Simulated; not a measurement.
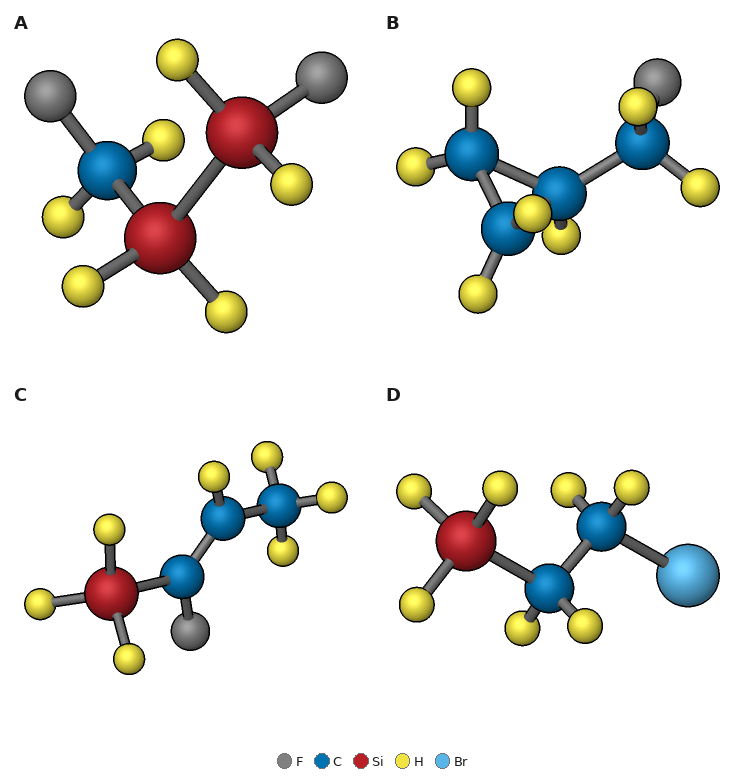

(Drawn from a calculation with the program.)

Which panel belongs to which SMILES?
(1) [SiH3]CCBr
(2) FC[SiH2][SiH2]F
(3) C/C=C(\F)[SiH3]
(4) FCC1CC1

A is (2), B is (4), C is (3), D is (1).

Time and hardware: 4 timed runs behind this (inputs of 11 to 12 atoms) took 6.5 to 61 s of wall time each, on 4 threads of various Arm Neoverse processors. The hosts were shared, and the program was a development build.
